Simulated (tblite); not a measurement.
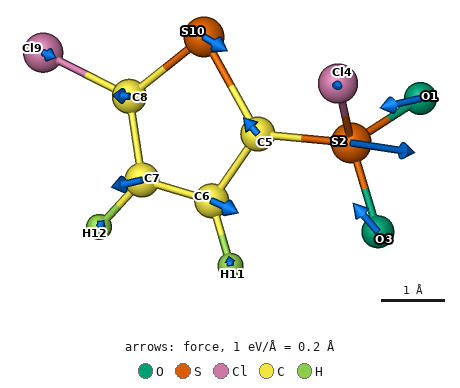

Starting geometry of C4H2Cl2O2S2 with the computed forces as blue arrows. A ball-and-stick model, seen at a tilt.

Method: tblite 0.8.0, GFN2-xTB geometry optimisation, gas phase. 

Is this structure relaxed? If not, where do the atoms go?

It isn't relaxed: the largest force vector, on S2, is 6.00 eV/Å. The final displacements have little in common with the starting forces (cosine between the two patterns 0.24). After 82 geometry steps the energy has fallen by 106.3 kJ/mol. Cl4 moves most after the best rigid fit: 0.56 Å. By element the largest moves are Cl 0.56 Å, O 0.51 Å, S 0.39 Å, H 0.30 Å, C 0.14 Å. Some distances before and after: C5–S10 1.864 → 1.713 Å, O1–S2 1.524 → 1.424 Å, C8–Cl9 1.774 → 1.698 Å, S2–O3 1.488 → 1.424 Å. Among the angles between lasting bonds that change: O1–S2–O3 105.8° → 120.3°, S2–C5–S10 128.1° → 118.5°, Cl4–S2–C5 110.3° → 100.8°. Among other motions, torsion angles change about S2–C5 by about 25°.

The GFN2-xTB geometry optimisation behind this (12 atoms in its input) needed 0.87 s (wall time) on one thread of Arm Neoverse V1, with a peak memory of 0.18 GiB. The host was shared, so the time is rough.
